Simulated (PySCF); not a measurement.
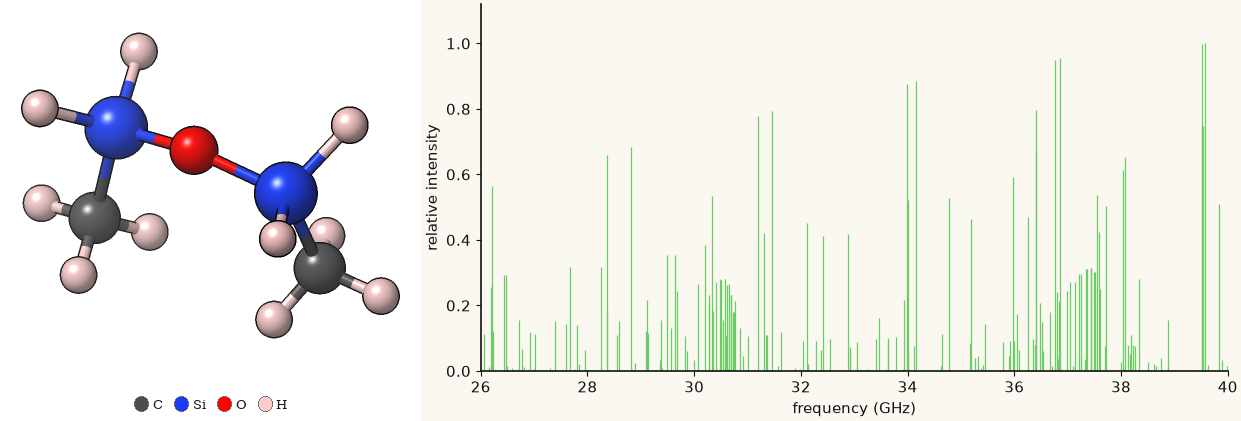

C₂H₁₀OSi₂, SMILES C[SiH2]O[SiH2]C. Simulated rotational absorption lines between 26 and 40 GHz at 10 K: rigid rotor with the equilibrium constants and dipole of one optimised conformer (PBE0-D3(BJ)/def2-SVP, PySCF), commonest isotopes; no centrifugal distortion, hyperfine structure, internal rotation or nuclear-spin weights; lines within 1 MHz of each other are summed.

> What are the rotational constants, and what kind of rotor is it?

Rotational constants A, B, C = 4.979, 1.737, 1.371 GHz; Ray's κ = −0.80, an asymmetric top on the prolate side.

> Which dipole components drive the lines?

|μa|, |μb|, |μc| = 0.02, 1.70, 0.08 D; b-type lines carry 100 % of the intensity in this range.

Caveats: coarse grid, loose stop and no frequency check, small forces are noise and the end may be a saddle.

The PBE0-D3(BJ)/def2-SVP geometry optimisation behind this (15 atoms in its input) took 79 s of wall time on one thread of Arm Neoverse V1, with a peak memory of 0.49 GiB. The host was shared, so the time is rough.
